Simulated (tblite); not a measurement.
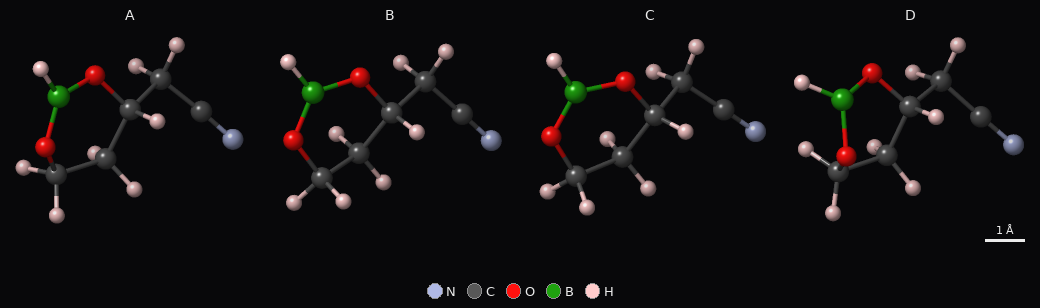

4 geometries from one relaxation of C5H8BNO2, in shuffled order. The picture is a ball-and-stick view, seen at a tilt.

These are results of GFN2-xTB geometry optimisation, gas phase (tblite), not measurements. 

Put them in the order of the run, from the start to the converged end.

D, A, C, B. They are steps 0, 18, 42, 91, at +160.0 kJ/mol, +34.2 kJ/mol, +15.0 kJ/mol relative to the last. Over 91 geometry steps the energy falls by 160.0 kJ/mol. The atom that moves furthest after the best rigid fit is an H atom (1.41 Å). By element the largest moves are H 1.41 Å, O 1.08 Å, B 0.47 Å, C 0.26 Å, N 0.25 Å. Among the contacts that change: B–O 1.472 → 1.347 Å, C–H 1.131 → 1.093 Å, C–O 1.384 → 1.414 Å, C–N 1.173 → 1.143 Å. Bond angles that change, for instance: C–O–B 106.0° → 119.9°, C–O–B 108.5° → 119.9°, O–B–O 114.9° → 124.2°. The run took 0.58 s on 1 thread of Arm Neoverse V1, on a shared host.
